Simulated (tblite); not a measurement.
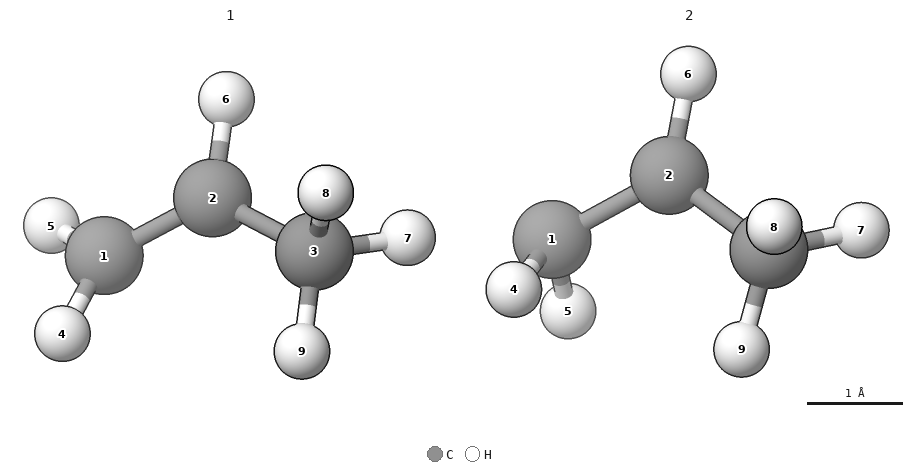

Two geometries of C$_{3}$H$_{6}$ (charge +1, multiplicity 2), drawn at one scale. One is the start of a relaxation, the other its converged end. Style: ball-and-stick. Shown at a tilt.

Method: tblite 0.8.0, GFN2-xTB geometry optimisation, gas phase. 

**Which geometry has the lower energy?**

Structure 1 is the relaxed one. The largest move after the best rigid fit is that of H5, 1.09 Å. By element the largest moves are H 1.09 Å, C 0.24 Å. Some distances before and after: C1–C2 1.479 → 1.353 Å, C1–H4 1.115 → 1.086 Å, C3–H7 1.126 → 1.101 Å, C2–C3 1.474 → 1.449 Å. Bond angles that change, for instance: C2–C1–H4 106.0° → 122.4°, H7–C3–H8 111.8° → 100.8°, C2–C1–H5 113.6° → 122.4°. After 54 geometry steps the energy has fallen by 153.6 kJ/mol. Cost: 0.1 s on 1 thread of Arm Neoverse V2, with other jobs on the host.
